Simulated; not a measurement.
System: the Am⁸¹⁺ ion, configuration [Ne] 3s2 3p2 (high spin). Level of theory: scalar-relativistic Kohn-Sham, PBE, spin-polarised, spherical densities, point nucleus. Computed with the in-house radial solver.

```
Z 95
configuration [Ne] 3s2 3p2
relativity scalar-relativistic
functional pbe,pbe
spin polarised
nucleus point
c 137.035999084
```

Launched within a batch that task.json describes:
```bash
python run_ks.py task.json out
```

Wanted: the radial spin density.

The curve integrates to 2 unpaired electrons, held by 3p (+2). Its largest value, 18.5 electrons/bohr, lies near r = 0.13 bohr. Regions of the opposite sign are negligible.

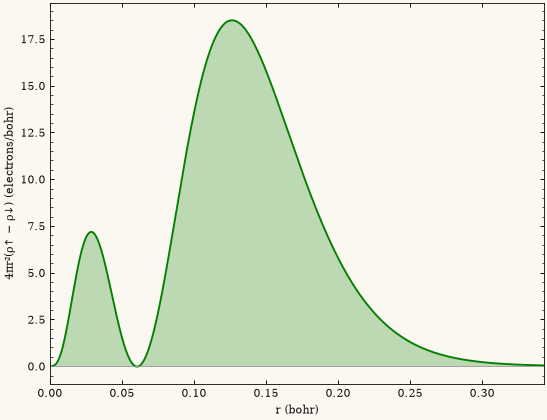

The run behind this took 0.16 s of wall time on one thread of Arm Neoverse N1. The host was shared with other jobs, which can slow a run.
